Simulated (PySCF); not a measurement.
```xyz
10
charge 0, multiplicity 1
F     0.3688    1.0706   -1.8365
P    -0.0584   -0.4013   -1.2004
Si   -1.7324    0.3493    0.1050
Si    1.6612   -0.5644    0.2428
H    -1.3144    1.3712    1.0687
H    -2.2270   -0.8344    0.8046
H    -2.7508    0.8989   -0.7888
H     2.8808   -0.6136   -0.5626
H     1.7482    0.5493    1.1915
H     1.4330   -1.8210    0.9531
```

Work out the structure from the coordinates.

The molecule is FH6PSi2. As SMILES it reads `FP([SiH3])[SiH3]`. It has no ring. Among its groups: Si–H bond. The point group is Cs. Coordination: 1 P trigonal pyramidal; 2 Si tetrahedral.

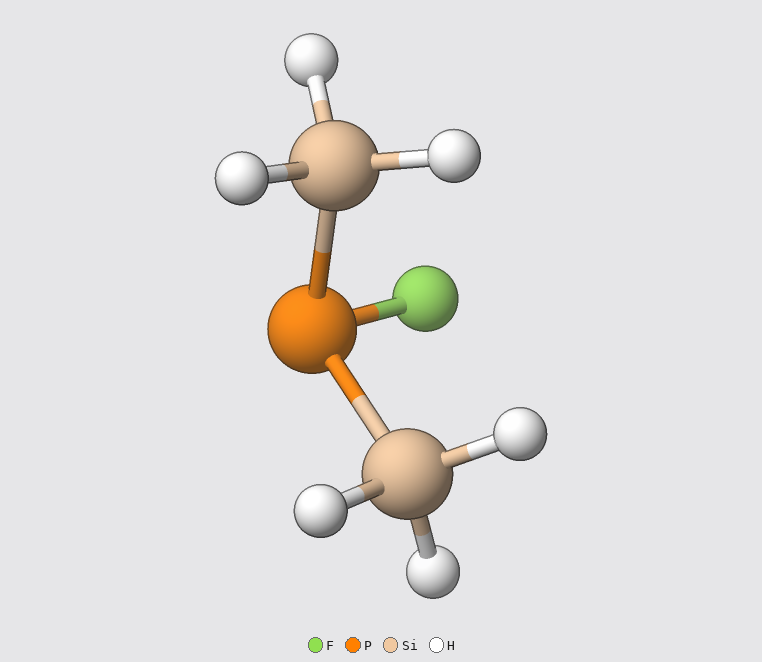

(Drawn from a calculation with PySCF.)

Run time: the TDDFT CAM-B3LYP/def2-SVPD run behind this (10 atoms in its input) took 56 s (wall time) on one thread (processor not recorded).
